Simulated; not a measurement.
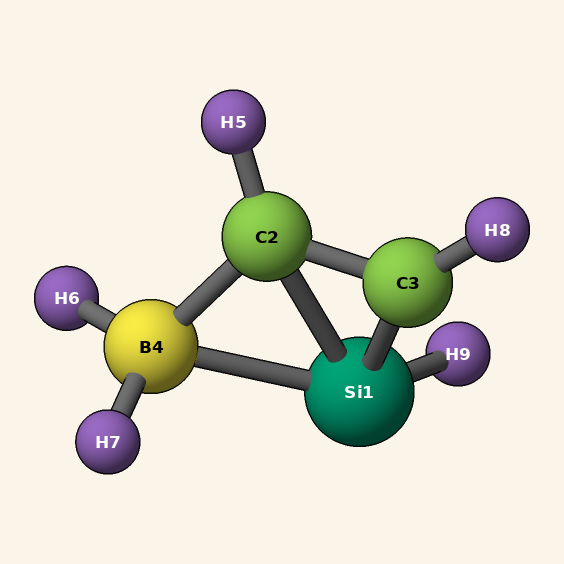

The questions are on Mulliken charges. The geometry was computed by an optimisation with PBE-D4/def2-SVP. No frequency run is at hand to confirm it as a minimum. Properties computed with RKS PBE-D4/def2-SVP.

List the Mulliken charges.

| atom | value (e) |
| --- | --- |
| Si1 | 0.24 |
| C2 | −0.03 |
| C3 | −0.12 |
| B4 | −0.20 |
| H5 | 0.07 |
| H6 | 0.01 |
| H7 | 0.01 |
| H8 | 0.04 |
| H9 | −0.04 |

Mulliken values depend strongly on the basis set and can even reverse the polarity of a bond.

Time and hardware: the run behind this (9 atoms in its input) took 67 s of wall time on 2 threads of Arm Neoverse V1. The host was shared with other jobs. The program was a development build.
